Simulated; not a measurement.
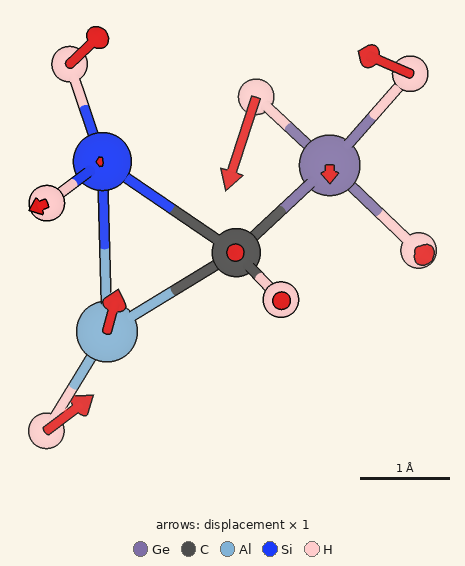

This is a relaxation of CH7AlGeSi (coarse preliminary run). The starting structure is drawn; red arrows show the displacements, at their true length. The two geometries are superimposed by the best rigid fit.

A ball-and-stick model, seen from a free direction.

The start comes from a force field.

Level of theory: RKS PBE-D4/def2-SVP. (force threshold 0.03 eV/Å; at most 200 steps)

Q: What did the optimiser do to the structure, and how much energy did it gain?

A: The energy falls by 100.1 kJ/mol in 15 accepted moves (17 points after the start). The largest force component goes from 1.7 to 0.028 eV/Å. The line search rejected the trial steps at points 4, 15 of the run, counted from 0. An H atom moves most after the best rigid fit: 1.14 Å. Largest moves by element: H 1.14 Å, Al 0.66 Å, Ge 0.23 Å, C 0.23 Å, Si 0.09 Å. Near-neighbour distances that change, for instance: Al–H 3.452 → 1.936 Å, Al–Ge 3.174 → 2.672 Å, Ge–H 1.544 → 1.673 Å, Al–C 1.929 → 2.050 Å. Among the angles between lasting bonds that change: Ge–C–Al 111.7° → 84.4°, Al–Si–H 108.6° → 131.7°, Al–C–H 117.3° → 137.5°.

Timing: the run behind this (11 atoms in its input) needed 28 s of wall time on 4 threads of Arm Neoverse V1. Command: `dft run in.yaml --threads 4 --pin off --events-out ev --progress --plain --max-ram 10444MiB`. The host was shared, and the program was a development build.
